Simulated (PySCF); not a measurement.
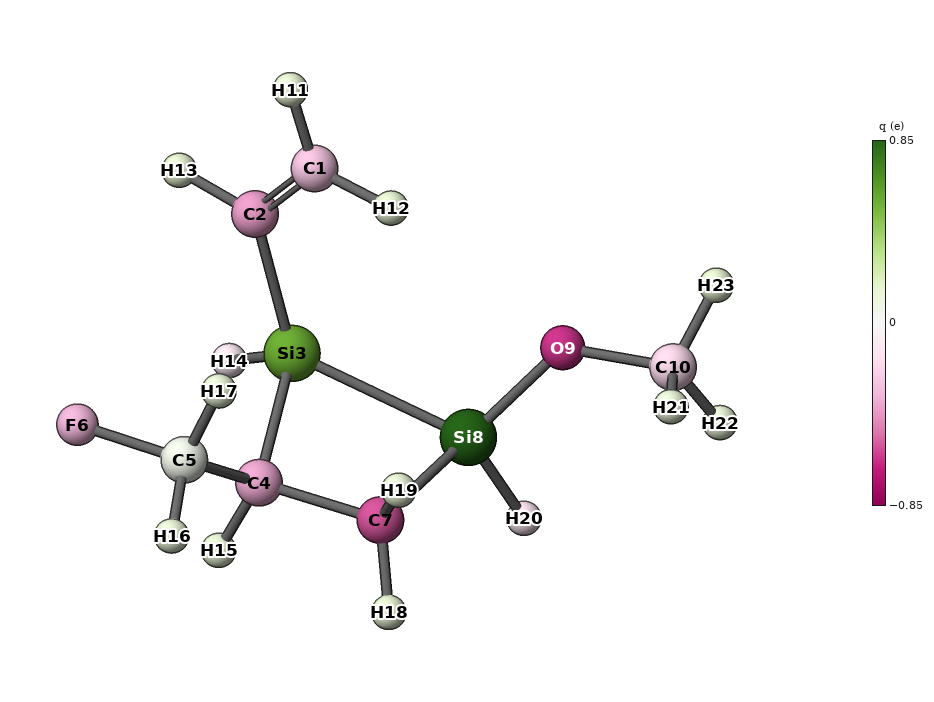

Atoms are coloured by their IAO charges. The geometry was computed by an optimisation with GFN2-xTB. No frequency run is at hand to confirm it as a minimum. Properties computed with PBE0/pcSseg-1, gas phase (PySCF 2.14.0).

Give the IAO charges atom by atom.

```tsv
atom	value (e)
C1	−0.28
C2	−0.40
Si3	0.57
C4	−0.38
C5	0.05
F6	−0.33
C7	−0.57
Si8	0.85
O9	−0.63
C10	−0.20
H11	0.15
H12	0.15
H13	0.16
H14	−0.11
H15	0.15
H16	0.13
H17	0.13
H18	0.15
H19	0.14
H20	−0.14
H21	0.13
H22	0.13
H23	0.15
```

The geometry is semi-empirical. Around Si such bond lengths and angles can be off by a tenth of an ångström or more and by several degrees, and values that hang on the shape move with them.

Timing: the PBE0/pcSseg-1 NMR shielding run behind this (23 atoms in its input) took 2.1 min (wall time) on one thread of Arm Neoverse N1, with a peak memory of 1.1 GiB. The host was shared, so the time is rough.
